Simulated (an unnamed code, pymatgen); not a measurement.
# SbP: calculated diffraction lines

Space group R-3m (no. 166), a = 3.9140 Å, c = 9.7398 Å.

```csv
site,atom,x,y,z
3b,Sb,2/3,1/3,5/6
3a,P,0,0,0
```

A made-up structure: cell and coordinates come from a PBEsol relaxation of a made-up starting structure.

Predict the lines for Co Kα (mean) X-rays, λ = 1.79026 Å, 5° to 90° (lines of intensity 1 or more), with isotropic B of 0.26 Å² (Sb) and 0.38 Å² (P).

```
2θ (°)   d (Å)      I  hkl
32.009  3.2466   17.6  003
32.475  3.2013   51.0  101
37.538  2.7821  100.0  012
53.826  1.9776   34.6  104
54.439  1.9570   33.4  110
64.011  1.6889    7.6  015
64.562  1.6760   14.9  113
64.837  1.6697    7.3  021
66.930  1.6233    5.9  006
68.005  1.6006   16.9  202
80.107  1.3910   10.8  024
88.122  1.2872    3.3  107
88.867  1.2786    3.2  205
89.612  1.2702    6.3  211
```

The strongest lines are 012 at 37.54°, 101 at 32.48° and 104 at 53.83°. These are simulated lines (pymatgen; kinematic powder X-ray diffraction, neutral independent atoms without anomalous dispersion, Lorentz-polarisation factor of an unpolarised beam without monochromator). In this Laue class inequivalent planes fall at the same angle; a line is named by one strong member, which may differ between radiations.

Intensity goes as |F|² × multiplicity × Lorentz-polarisation factor, with F = Σ f exp(−B s²) × Σ exp 2πi(hx + ky + lz) over the elements, s = sin θ/λ (f in electrons):

| hkl | s (Å⁻¹) | Sb: f·T × phase sum | P: f·T × phase sum | abs F | m | LP | I |
| --- | --- | --- | --- | --- | --- | --- | --- |
| 012 | 0.180 | 41.85 × (3.00) | 10.69 × (3.00) | 157.6 | 6 | 16.6 | 100.0 |
| 107 | 0.388 | 30.06 × (-3.00) | 7.22 × (3.00) | 68.5 | 6 | 2.9 | 3.3 |
| 015 | 0.296 | 34.81 × (-3.00) | 8.35 × (3.00) | 79.4 | 6 | 5.0 | 7.6 |

For 012, |F| is 100 % of what all atoms in phase would give; for 107 it is 61 %.

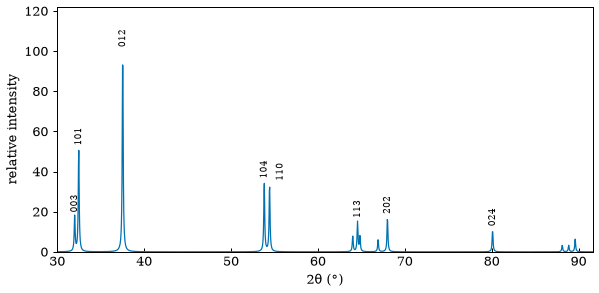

The lines, drawn with a common width; the strongest carry their indices.

Q: Which lines appear with neutrons of λ = 2.52 Å between 5° and 120°, and how strong are they (lines of intensity 0.1 or more; isotropic B of 0.36 Å² (Sb) and 0.53 Å² (P))?

```tsv
2θ (°)	d (Å)	I	hkl
46.356	3.2013	0.2	101
53.860	2.7821	100.0	012
79.158	1.9776	56.8	104
80.158	1.9570	56.0	110
96.496	1.6889	0.1	015
97.488	1.6760	0.2	113
97.984	1.6697	0.1	021
101.827	1.6233	15.2	006
103.846	1.6006	45.2	202
```

The strongest lines are 012 at 53.86°, 104 at 79.16° and 110 at 80.16°. These are simulated lines (pymatgen; kinematic powder neutron diffraction, constant wavelength, bound coherent scattering lengths of natural elements, Lorentz factor 1/(sin² θ cos θ), nuclear scattering alone). In this Laue class inequivalent planes fall at the same angle; a line is named by one strong member, which may differ between radiations.

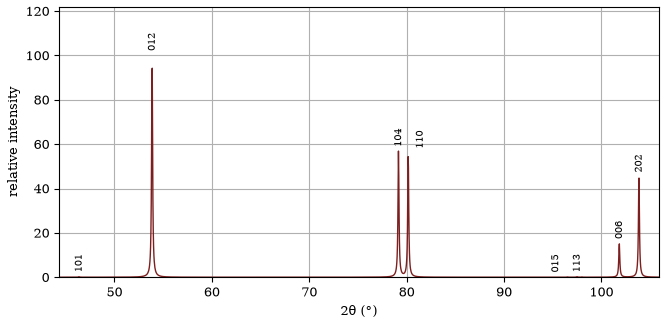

The lines, drawn with a common width; the strongest carry their indices.

Scattering powers: Sb Z = 51, b = 5.57 fm and P Z = 15, b = 5.13 fm.

Measured cost of the runs behind these results (SbP), all on 4 threads of Arm Neoverse V1, shared host:

| program | run | level | atoms | k-mesh | cutoff | wall time |
| --- | --- | --- | --- | --- | --- | --- |
| pymatgen | X-ray powder pattern | – | – | – | – | 1.6 s |
| pymatgen | neutron powder pattern | – | – | – | – | 1.4 s |
| unnamed code | cell relaxation | PBEsol | 2 | 8×8×8 | 420 eV | 4.4 s |

[Logs are printed without paths, hosts, clocks, repeated set-up lines and the standing remarks that a program may print on its own settings, such as how far it seeks lower states.]

[A formula made up here can match a known compound.]
